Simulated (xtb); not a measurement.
**Run report: CuNH₆O₃ (charge −1), frequency calculation**

- system: CuNH₆O₃, charge −1, multiplicity 2
- method: GFN2-xTB (xtb 6.7.1)

The geometry was optimised with GFN2-xTB.

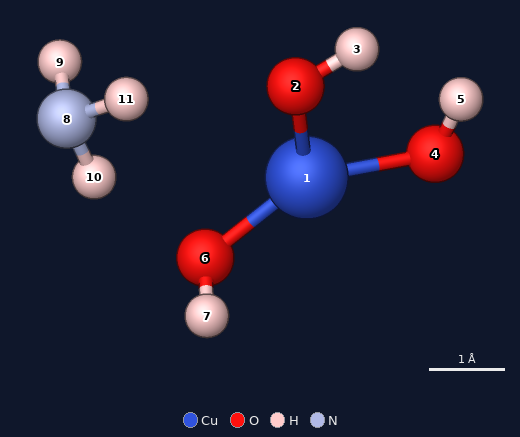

Fig. 1: The structure (ball-and-stick view, seen at a tilt; atoms are numbered from 1 in the order of the input). Sticks mark near contacts. Bond lengths as drawn: Cu–O 1.79 to 1.85 Å, H–N 1.02 Å and H–O 0.96 Å.

## Input file (input.xyz)
```
11

Cu    -0.243811     1.071448    -0.203278
O      1.225319     0.357351     0.660971
H      1.596374     1.034169     1.233125
O     -0.181592     2.773121     0.434064
H      0.535807     2.838808     1.070160
O     -1.257751     0.098228    -1.311894
H     -0.855649     0.116535    -2.181980
N     -0.140411    -2.357078    -0.052585
H     -0.665476    -2.412842     0.817160
H     -0.690542    -1.726172    -0.642732
H      0.677732    -1.793568     0.177000
```

## File detailed.inp
```
$symmetry
   desy=0.001
$end
```

Hardware: 1 thread of Intel Xeon @ 2.60GHz (Ice Lake), 24 GiB of memory available, shared host.

Launched with:
```bash
xtb input.xyz --chrg -1 --uhf 1 --hess -I detailed.inp | tee run.log
```

## The program's output
```
* xtb version 6.7.1
   ID    Z sym.   atoms
    1   29 Cu     1
    2    8 O      2, 4, 6
    3    1 H      3, 5, 7, 9-11
    4    7 N      8

           -------------------------------------------------
          |                Calculation Setup                |
           -------------------------------------------------

          program call               : xtb input.xyz --chrg -1 --uhf 1 --hess -I detailed.inp
          coordinate file            : input.xyz
          omp threads                :                     1

molecular fragmentation (1/2 indicates fragments):
11111112222
# atoms in fragment 1/2:     7     4
 fragment masses (1/2) :      114.57       17.03
CMA distance (Bohr)    :   6.372
constraining FC (au)   :  0.0500

           -------------------------------------------------
          |                 G F N 2 - x T B                 |
           -------------------------------------------------

      * Hamiltonian:
        H0-scaling (s, p, d)           1.850000    2.230000    2.230000
        zeta-weighting                 0.500000
      * Dispersion:
        s8                             2.700000
        a1                             0.520000
        a2                             5.000000
        s9                             5.000000
      * Repulsion:
        kExp                           1.500000    1.000000
        rExp                           1.000000
      * Coulomb:
        alpha                          2.000000
        third order                    shell-resolved
        anisotropic                    true
        a3                             3.000000
        a5                             4.000000
        cn-shift                       1.200000
        cn-exp                         4.000000
        max-rad                        5.000000

          ...................................................
          :                      SETUP                      :
          :.................................................:
          :  # basis functions                  32          :
          :  # atomic orbitals                  31          :
          :  # shells                           17          :
          :  # electrons                        41          :
          :  max. iterations                   250          :
          :  Hamiltonian                  GFN2-xTB          :
          :  restarted?                      false          :
          :  GBSA solvation                  false          :
          :  PC potential                    false          :
          :  electronic temp.          300.0000000     K    :
          :  accuracy                    1.0000000          :
          :  -> integral cutoff          0.2500000E+02      :
          :  -> integral neglect         0.1000000E-07      :
          :  -> SCF convergence          0.1000000E-05 Eh   :
          :  -> wf. convergence          0.1000000E-03 e    :
          :  Broyden damping             0.4000000          :
          :  net charge                         -1          :
          :  unpaired electrons                  1          :
          ...................................................

 iter      E             dE          RMSdq      gap      omega  full diag
   1    -22.0094082 -0.220094E+02  0.676E+00    8.53       0.0  T
   2    -22.3470370 -0.337629E+00  0.418E+00    6.72       1.0  T
   3    -22.3789314 -0.318944E-01  0.241E+00    8.01       1.0  T
   4    -22.3840545 -0.512313E-02  0.917E-01    8.10       1.0  T
   5    -22.3850152 -0.960688E-03  0.355E-01    7.95       1.0  T
   6    -22.3855464 -0.531193E-03  0.146E-01    7.95       1.0  T
   7    -22.3855602 -0.138000E-04  0.916E-02    7.94       1.0  T
   8    -22.3855746 -0.144030E-04  0.198E-02    7.94       1.5  T
   9    -22.3855748 -0.157594E-06  0.110E-02    7.94       2.7  T
  10    -22.3855748 -0.594867E-07  0.692E-03    7.94       4.4  T
  11    -22.3855748  0.747298E-07  0.569E-03    7.94       5.3  T
  12    -22.3855749 -0.158167E-06  0.116E-03    7.94      26.1  T
  13    -22.3855749 -0.800608E-09  0.338E-04    7.94      89.2  T
  14    -22.3855749 -0.149686E-09  0.134E-04    7.94     225.3  T

   *** convergence criteria satisfied after 14 iterations ***

         #    Occupation            Energy/Eh            Energy/eV
      -------------------------------------------------------------
         1        2.0000           -0.4954380             -13.4816
       ...           ...                  ...                  ...
        15        2.0000           -0.2392298              -6.5098
        16        2.0000           -0.2321344              -6.3167
        17        2.0000           -0.2093848              -5.6976
        18        2.0000           -0.2000117              -5.4426
        19        2.0000           -0.1978514              -5.3838
        20        2.0000           -0.1929942              -5.2516
        21        1.0000           -0.1609980              -4.3810 (HOMO)
        22                          0.1306972               3.5565 (LUMO)
        23                          0.1762874               4.7970
        24                          0.2619983               7.1293
        25                          0.3054484               8.3117
        26                          0.3363527               9.1526
       ...                                ...                  ...
        31                          0.6384580              17.3733
      -------------------------------------------------------------
                  HL-Gap            0.2916952 Eh            7.9374 eV
             Fermi-level           -0.0960717 Eh           -2.6142 eV

 SCC (total)                   0 d,  0 h,  0 min,  0.006 sec
 SCC setup                      ...        0 min,  0.000 sec (  1.185%)
 Dispersion                     ...        0 min,  0.000 sec (  0.622%)
 classical contributions        ...        0 min,  0.000 sec (  0.342%)
 integral evaluation            ...        0 min,  0.001 sec ( 13.936%)
 iterations                     ...        0 min,  0.003 sec ( 54.951%)
 molecular gradient             ...        0 min,  0.002 sec ( 27.364%)
 printout                       ...        0 min,  0.000 sec (  1.464%)

         :::::::::::::::::::::::::::::::::::::::::::::::::::::
         ::                     SUMMARY                     ::
         :::::::::::::::::::::::::::::::::::::::::::::::::::::
         :: total energy             -22.278222257394 Eh    ::
         :: gradient norm              0.000049199491 Eh/a0 ::
         :: HOMO-LUMO gap              7.937430404822 eV    ::
         ::.................................................::
         :: SCC energy               -22.385565525016 Eh    ::
         :: -> isotropic ES            0.278687475903 Eh    ::
         :: -> anisotropic ES         -0.014021761656 Eh    ::
         :: -> anisotropic XC         -0.000005321998 Eh    ::
         :: -> dispersion             -0.005455153490 Eh    ::
         :: repulsion energy           0.107343267622 Eh    ::
         :: add. restraining           0.000000000000 Eh    ::
         :: total charge              -0.999999999678 e     ::
         :::::::::::::::::::::::::::::::::::::::::::::::::::::

           -------------------------------------------------
          |                Numerical Hessian                |
           -------------------------------------------------
step length          :   0.00500
SCC accuracy         :   0.30000
Hessian scale factor :   1.00000
frozen atoms in %    :   0.00000    0
RMS gradient         :   0.00005
estimated CPU  time      0.00 min

writing file <hessian>.

 projected vibrational frequencies (cm⁻¹)
eigval :       -0.00    -0.00    -0.00     0.00     0.00     0.00
eigval :       28.17    67.14    98.67   107.92   158.10   181.02
eigval :      202.90   211.75   257.39   299.12   325.73   354.88
eigval :      400.51   430.68   518.06   773.62   819.02   909.35
eigval :     1350.26  1609.51  1622.38  3287.53  3379.15  3406.70
eigval :     3594.56  3601.46  3639.60
           -------------------------------------------------
          |                Property Printout                |
           -------------------------------------------------

    * Orbital Energies and Occupations

         #    Occupation            Energy/Eh            Energy/eV
      -------------------------------------------------------------
         1        2.0000           -0.4954383             -13.4816
       ...           ...                  ...                  ...
         9        2.0000           -0.3266061              -8.8874
        10        2.0000           -0.2815853              -7.6623
        11        2.0000           -0.2627018              -7.1485
        12        2.0000           -0.2526116              -6.8739
        13        2.0000           -0.2455102              -6.6807
        14        2.0000           -0.2425579              -6.6003
        15        2.0000           -0.2392300              -6.5098
        16        2.0000           -0.2321351              -6.3167
        17        2.0000           -0.2093838              -5.6976
        18        2.0000           -0.2000110              -5.4426
        19        2.0000           -0.1978511              -5.3838
        20        2.0000           -0.1929936              -5.2516
        21        1.0000           -0.1609977              -4.3810 (HOMO)
        22                          0.1306967               3.5564 (LUMO)
        23                          0.1762870               4.7970
        24                          0.2619979               7.1293
        25                          0.3054482               8.3117
        26                          0.3363522               9.1526
        27                          0.3848057              10.4711
        28                          0.3898626              10.6087
        29                          0.4797207              13.0539
        30                          0.5938240              16.1588
        31                          0.6384571              17.3733
      -------------------------------------------------------------
                  HL-Gap            0.2916944 Eh            7.9374 eV
             Fermi-level           -0.0960715 Eh           -2.6142 eV

     #   Z          covCN         q      C6AA      α(0)
     1  29 Cu       2.228     0.359   143.613    27.288
     2   8 O        1.538    -0.670    26.990     7.008
     3   1 H        0.806     0.218     1.030     1.594
     4   8 O        1.548    -0.671    26.994     7.009
     5   1 H        0.806     0.221     1.017     1.584
     6   8 O        1.556    -0.668    26.920     7.000
     7   1 H        0.807     0.222     1.013     1.580
     8   7 N        2.579    -0.456    31.982     8.399
     9   1 H        0.860     0.116     1.658     2.017
    10   1 H        0.859     0.169     1.282     1.774
    11   1 H        0.860     0.160     1.335     1.810

 Mol. C6AA /au·bohr⁶  :       1530.881432
 Mol. C8AA /au·bohr⁸  :      49908.823813
 Mol. α(0) /au        :         67.063198

Wiberg/Mayer (AO) data.
largest (>0.10) Wiberg bond orders for each atom

 ---------------------------------------------------------------------------
     #   Z sym  total        # sym  WBO       # sym  WBO       # sym  WBO
 ---------------------------------------------------------------------------
     1  29 Cu   2.506 --     6 O    0.827     4 O    0.823     2 O    0.798
     2   8 O    1.802 --     3 H    0.932     1 Cu   0.798
     3   1 H    0.953 --     2 O    0.932
     4   8 O    1.815 --     5 H    0.931     1 Cu   0.823
     5   1 H    0.951 --     4 O    0.931
     6   8 O    1.857 --     7 H    0.935     1 Cu   0.827
     7   1 H    0.951 --     6 O    0.935
     8   7 N    2.924 --     9 H    0.984    11 H    0.961    10 H    0.940
     9   1 H    0.987 --     8 N    0.984
    10   1 H    0.972 --     8 N    0.940
    11   1 H    0.974 --     8 N    0.961
 ---------------------------------------------------------------------------
Molecule has no symmetry elements
It seems to be the C1 point group

Topologies differ in total number of bonds
Writing topology from bond orders to xtbtopo.mol

molecular dipole:
                 x           y           z       tot (Debye)
 q only:        0.584      -1.296       0.245
   full:        0.565      -0.787       0.294       2.574
molecular quadrupole (traceless):
                xx          xy          yy          xz          yz          zz
 q only:        2.234       4.007     -11.552      -3.092      -1.147       9.318
  q+dip:        3.361       5.508     -16.261      -2.889      -2.507      12.900
   full:        3.404       5.827     -16.880      -2.410      -2.246      13.476

           -------------------------------------------------
          |               Frequency Printout                |
           -------------------------------------------------
 projected vibrational frequencies (cm⁻¹)
eigval :       -0.00    -0.00    -0.00     0.00     0.00     0.00
eigval :       28.17    67.14    98.67   107.92   158.10   181.02
eigval :      202.90   211.75   257.39   299.12   325.73   354.88
eigval :      400.51   430.68   518.06   773.62   819.02   909.35
eigval :     1350.26  1609.51  1622.38  3287.53  3379.15  3406.70
eigval :     3594.56  3601.46  3639.60
 reduced masses (amu)
   1: 22.76   2: 17.04   3: 28.59   4: 37.05   5: 39.60   6: 14.48   7: 15.18   8: 16.57
   9: 15.75  10: 10.71  11: 17.63  12: 27.63  13:  2.87  14: 18.86  15:  3.66  16:  4.04
  17:  2.18  18:  2.47  19: 22.52  20: 17.56  21: 31.15  22:  2.81  23:  2.63  24:  3.60
  25:  2.98  26:  1.75  27:  1.75  28:  1.74  29:  1.61  30:  1.96  31:  1.87  32:  1.89
  33:  1.88
 IR intensities (km·mol⁻¹)
   1:  3.48   2:  1.62   3:  5.60   4:  5.63   5:  5.43   6:  1.08   7:  0.41   8:  0.34
   9:  2.29  10:  0.88  11:  3.99  12:  2.20  13: 31.05  14:  4.39  15:101.02  16:222.85
  17: 55.22  18: 49.25  19: 49.67  20: 30.37  21:216.14  22:193.11  23:389.08  24: 28.06
  25:284.48  26: 26.58  27: 60.87  28: 57.70  29:  3.26  30: 12.99  31: 40.51  32:  6.45
  33: 12.73
 Raman intensities (Ä⁴*amu⁻¹)
   1:  0.00   2:  0.00   3:  0.00   4:  0.00   5:  0.00   6:  0.00   7:  0.00   8:  0.00
   9:  0.00  10:  0.00  11:  0.00  12:  0.00  13:  0.00  14:  0.00  15:  0.00  16:  0.00
  17:  0.00  18:  0.00  19:  0.00  20:  0.00  21:  0.00  22:  0.00  23:  0.00  24:  0.00
  25:  0.00  26:  0.00  27:  0.00  28:  0.00  29:  0.00  30:  0.00  31:  0.00  32:  0.00
  33:  0.00
 output can be read by thermo (or use thermo option).
 writing <g98.out> molden fake output.
 recommended (thermochemical) frequency scaling factor: 1.0
           -------------------------------------------------
          |             Thermodynamic Functions             |
           -------------------------------------------------

c1  symmetry found (for desy threshold:  0.10E-02) used in thermo

          ...................................................
          :                      SETUP                      :
          :.................................................:
          :  # frequencies                          27      :
          :  # imaginary freq.                       0      :
          :  linear?                             false      :
          :  only rotor calc.                    false      :
          :  symmetry                               c1      :
          :  rotational number                       1      :
          :  scaling factor                  1.0000000      :
          :  rotor cutoff                   50.0000000 cm⁻¹ :
          :  imag. cutoff                  -20.0000000 cm⁻¹ :
          :.................................................:

    mode    ω/cm⁻¹     T·S(HO)/kcal·mol⁻¹    T·S(FR)/kcal·mol⁻¹   T·S(vib)
   ------------------------------------------------------------------------
       1     28.17    -1.77536 (  9.15%)    -1.22580 ( 90.85%)    -1.27608
       2     67.14    -1.26282 ( 76.48%)    -0.96891 ( 23.52%)    -1.19368
       3     98.67    -1.03767 ( 93.81%)    -0.85495 (  6.19%)    -1.02637
       4    107.92    -0.98566 ( 95.60%)    -0.82842 (  4.40%)    -0.97874
       5    158.10    -0.76696 ( 99.01%)    -0.71538 (  0.99%)    -0.76645
       6    181.02    -0.69108 ( 99.42%)    -0.67529 (  0.58%)    -0.69098
       7    202.90    -0.62809 ( 99.63%)    -0.64150 (  0.37%)    -0.62814
       8    211.75    -0.60480 ( 99.69%)    -0.62885 (  0.31%)    -0.60487
       9    257.39    -0.50071 ( 99.86%)    -0.57105 (  0.14%)    -0.50081
      10    299.12    -0.42391 ( 99.92%)    -0.52655 (  0.08%)    -0.42399
   ------------------------------------------------------------------------

   temp. (K)  partition function   enthalpy   heat capacity  entropy
                                   cal/mol     cal/K/mol   cal/K/mol   J/K/mol
 298.15  VIB  0.651E+04             5099.626     26.738     32.587
         ROT  0.223E+06              888.752      2.981     27.452
         INT  0.145E+10             5988.379     29.718     60.039
         TR   0.146E+28             1481.254      4.968     40.518
         TOT                        7469.6326    34.6866   100.5569   420.7302

       T/K    H(0)-H(T)+PV         H(T)/Eh          T*S/Eh         G(T)/Eh
   ------------------------------------------------------------------------
    298.15    0.119036E-01    0.839739E-01    0.477778E-01    0.361961E-01
   ------------------------------------------------------------------------

         :::::::::::::::::::::::::::::::::::::::::::::::::::::
         ::                  THERMODYNAMIC                  ::
         :::::::::::::::::::::::::::::::::::::::::::::::::::::
         :: total free energy         -22.242026175149 Eh   ::
         ::.................................................::
         :: total energy              -22.278222257432 Eh   ::
         :: zero point energy           0.072070302832 Eh   ::
         :: G(RRHO) w/o ZPVE           -0.035874220549 Eh   ::
         :: G(RRHO) contrib.            0.036196082283 Eh   ::
         :::::::::::::::::::::::::::::::::::::::::::::::::::::

           -------------------------------------------------
          | TOTAL ENERGY              -22.278222257432 Eh   |
          | TOTAL ENTHALPY            -22.194248337347 Eh   |
          | TOTAL FREE ENERGY         -22.242026175149 Eh   |
          | GRADIENT NORM               0.000049347281 Eh/α |
          | HOMO-LUMO GAP               7.937409307535 eV   |
           -------------------------------------------------

------------------------------------------------------------------------
------------------------------------------------------------------------
 total:
 *  cpu-time:     0 d,  0 h,  0 min,  0.284 sec
 * ratio c/w:     1.000 speedup
 SCF:
 *  cpu-time:     0 d,  0 h,  0 min,  0.006 sec
 * ratio c/w:     1.000 speedup
 analytical hessian:
 *  cpu-time:     0 d,  0 h,  0 min,  0.270 sec
 * ratio c/w:     1.000 speedup
```

## Standard error
```
normal termination of xtb
```

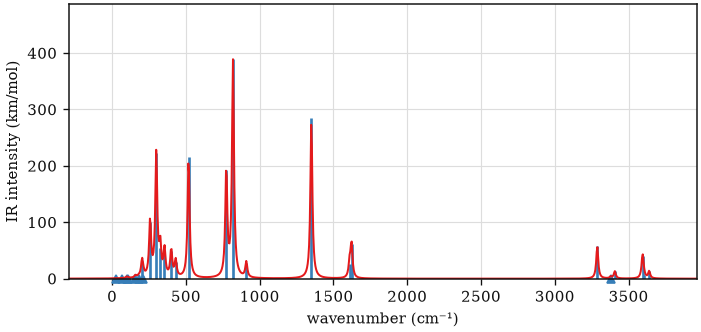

Fig. 2: Harmonic infrared spectrum, unscaled: sticks (degenerate modes added up, dark ones marked on the axis) with a Lorentzian envelope of 16 cm⁻¹ full width, scaled to the tallest stick. 27 modes from 28 to 3640 cm⁻¹, none imaginary. The strongest line is at 819 cm⁻¹ (389 km/mol).

## Results in brief

```tsv
quantity	value
outcome	converged
electrons treated	41
total energy	−22.278222 hartree
dispersion energy	−0.005455 hartree
basis functions	32
zero-point energy	0.072070 hartree
wavenumbers, lowest and highest	28 and 3640 cm⁻¹
peak memory	0.073 GiB
```

## Notes

Settings chosen away from the usual ones: method = gfn2-xtb; task = frequencies; x = {"symmetry_threshold": 0.001}; geo = {"prev": "A"}. The record of the run, not the program, notes: no spin polarisation: high-spin states lie too high.
